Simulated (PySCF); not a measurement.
Run report: C2H8Ge, geometry relaxation

System: C2H8Ge (ethylgermane), SMILES C[CH2][GeH3].
Method: PBE0-D3(BJ)/def2-SVP geometry optimisation, gas phase (PySCF 2.14.0).

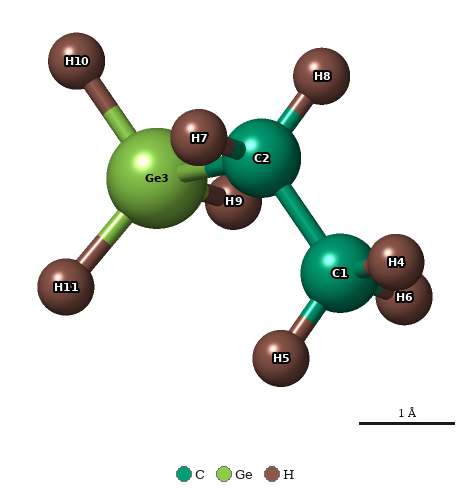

*The starting structure (ball-and-stick view, seen at a tilt; atoms are numbered from 1 in the order of the input). Sticks mark near contacts.*

## Input file
```
{"job": {"xc": "PBE0", "basis": "def2-SVP", "d3": "d3bj", "grid": 1, "shake": 0.01, "kind": "geom"}, "charge": 0, "multiplicity": 1}
C     -1.366570     0.292440    -0.252310
C     -0.318760    -0.393870     0.557870
Ge     1.485120    -0.049470    -0.135090
H     -2.346230     0.115310     0.138760
H     -1.232560     1.388690    -0.254130
H     -1.363620    -0.008790    -1.295670
H     -0.357050    -0.066470     1.601260
H     -0.480880    -1.460260     0.552720
H      1.651480    -0.507530    -1.520390
H      2.546470    -0.745670     0.698710
H      1.820730     1.409790    -0.107380
```

The first line tells a small driver script what to run in PySCF; the rest is the geometry in Å.

Launched with:
```bash
OMP_NUM_THREADS=1 python <driver script> task.json out
```

## The program's output
```
step   0  E = -2157.33608546  max force = 0.027228
step   1  E = -2157.34104655  max force = 0.007223
step   2  E = -2157.34134491  max force = 0.001414
step   3  E = -2157.34135033  max force = 0.000216
optimisation converged
```

## Trajectory as extended XYZ (Å, eV, eV/Å), 4 frames, from step=0 to step=3
```
11
Properties=species:S:1:pos:R:3:forces:R:3 step=0 energy=-58704.10500
C    -1.3666    0.2924   -0.2523    0.2609   1.0684  -0.3348
C    -0.3188   -0.3939    0.5579    0.7606   0.3534  -0.0161
Ge    1.4851   -0.0495   -0.1351   -0.2565  -0.1846   1.2062
H    -2.3462    0.1153    0.1388   -1.1260  -0.2488   0.3636
H    -1.2326    1.3887   -0.2541    0.0254  -0.0365   0.0144
H    -1.3636   -0.0088   -1.2957    0.0022  -0.2534  -0.5060
H    -0.3570   -0.0665    1.6013    0.0628   0.0380   0.2560
H    -0.4809   -1.4603    0.5527   -0.0371  -0.8459   0.0762
H     1.6515   -0.5075   -1.5204    0.0065  -0.5041  -1.4001
H     2.5465   -0.7457    0.6987    0.2572  -0.2643   0.2958
H     1.8207    1.4098   -0.1074    0.0441   0.8778   0.0449
11
Properties=species:S:1:pos:R:3:forces:R:3 step=1 energy=-58704.23999
C    -1.7229    0.4343   -0.2523   -0.1351  -0.0823   0.0448
C    -0.6554   -0.2806    0.5657   -0.0319  -0.1417   0.0405
Ge    1.1753    0.0436   -0.0552    0.1573   0.0464  -0.3159
H    -2.7376    0.2463    0.1456    0.1323  -0.0023  -0.0415
H    -1.5736    1.5229   -0.2479    0.0195   0.1017  -0.0068
H    -1.7210    0.1097   -1.3048    0.0180  -0.0086  -0.0020
H    -0.7011    0.0295    1.6228    0.0016  -0.0042  -0.0017
H    -0.8170   -1.3748    0.5591    0.0068   0.1182  -0.0007
H     1.3336   -0.4495   -1.5352   -0.0298   0.1289   0.3714
H     2.2077   -0.7012    0.8290   -0.1044   0.0652  -0.0780
H     1.4867    1.5684   -0.0141   -0.0344  -0.2213  -0.0102
11
Properties=species:S:1:pos:R:3:forces:R:3 step=2 energy=-58704.24811
C    -1.7207    0.4344   -0.2518   -0.0309   0.0121   0.0040
C    -0.6554   -0.2812    0.5674    0.0122  -0.0223   0.0312
Ge    1.1731    0.0450   -0.0596    0.0093   0.0011  -0.0727
H    -2.7317    0.2424    0.1434    0.0111  -0.0015  -0.0100
H    -1.5721    1.5262   -0.2484    0.0011  -0.0075  -0.0022
H    -1.7139    0.1076   -1.3038    0.0061   0.0036  -0.0031
H    -0.7000    0.0278    1.6249    0.0001   0.0022  -0.0028
H    -0.8179   -1.3719    0.5596   -0.0048   0.0100  -0.0030
H     1.3294   -0.4395   -1.5191   -0.0072   0.0133   0.0406
H     2.1982   -0.6979    0.8185    0.0052  -0.0090   0.0137
H     1.4859    1.5557   -0.0184   -0.0021  -0.0021   0.0043
11
Properties=species:S:1:pos:R:3:forces:R:3 step=3 energy=-58704.24826
C    -1.7207    0.4345   -0.2513   -0.0042   0.0032  -0.0009
C    -0.6551   -0.2813    0.5686    0.0050  -0.0036   0.0111
Ge    1.1730    0.0452   -0.0614    0.0012  -0.0021  -0.0067
H    -2.7319    0.2416    0.1415   -0.0004  -0.0034  -0.0021
H    -1.5723    1.5262   -0.2476   -0.0002  -0.0005   0.0011
H    -1.7113    0.1085   -1.3036    0.0029   0.0028  -0.0014
H    -0.6993    0.0277    1.6260    0.0008   0.0032  -0.0025
H    -0.8184   -1.3714    0.5602   -0.0023  -0.0007  -0.0007
H     1.3270   -0.4383   -1.5184   -0.0017  -0.0011  -0.0032
H     2.1978   -0.6994    0.8175   -0.0013  -0.0001   0.0018
H     1.4859    1.5554   -0.0188    0.0000   0.0024   0.0034
```

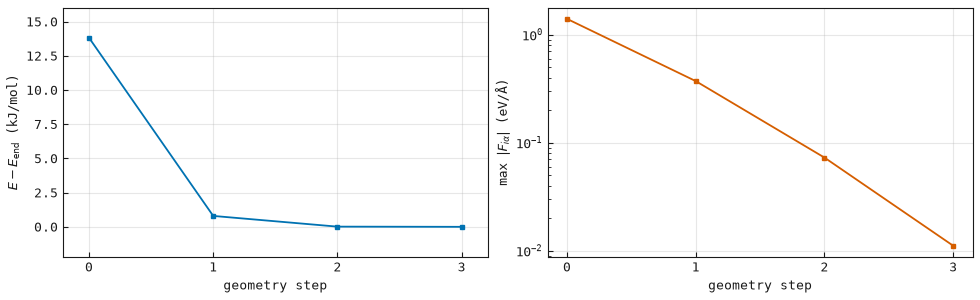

*Progress of the relaxation, step by step (steps are counted from 0).*

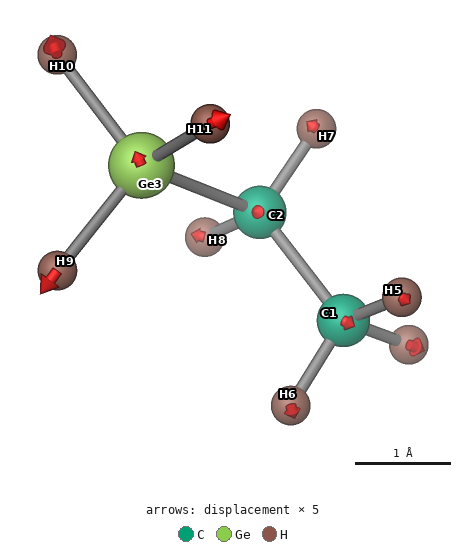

*The starting structure with the displacements as red arrows, magnified 5 times (ball-and-stick view, seen at a tilt). The two geometries are laid on each other by the best rigid fit.*

Over 3 geometry steps the energy falls by 13.8 kJ/mol. The largest force component goes from 1.4 to 0.011 eV/Å. The largest moves after the best rigid fit, 0.063 Å, are those of H9 and H10. Largest moves by element: H 0.063 Å, Ge 0.034 Å, C 0.030 Å. Distances before and after: Ge3–H9 1.469 → 1.543 Å, Ge3–H11 1.498 → 1.543 Å, C1–H4 1.070 → 1.102 Å, C1–C2 1.492 → 1.523 Å. Among the angles that change: H10–Ge3–H11 106.3° → 108.8°, C2–Ge3–H9 112.5° → 110.1°. (Atoms are counted from 1 in the order of the input.)

## Results in brief

| quantity | value |
| --- | --- |
| outcome | converged |
| total energy | −2157.341350 hartree |
| dipole moment | 0.83 D |
| point group | Cs |
| hardware | 1 CPU thread, shared host |
| wall time | 15 s |
| peak memory | 0.41 GiB |

Hardware used: one thread of Arm Neoverse V1. The machine was shared with other jobs.
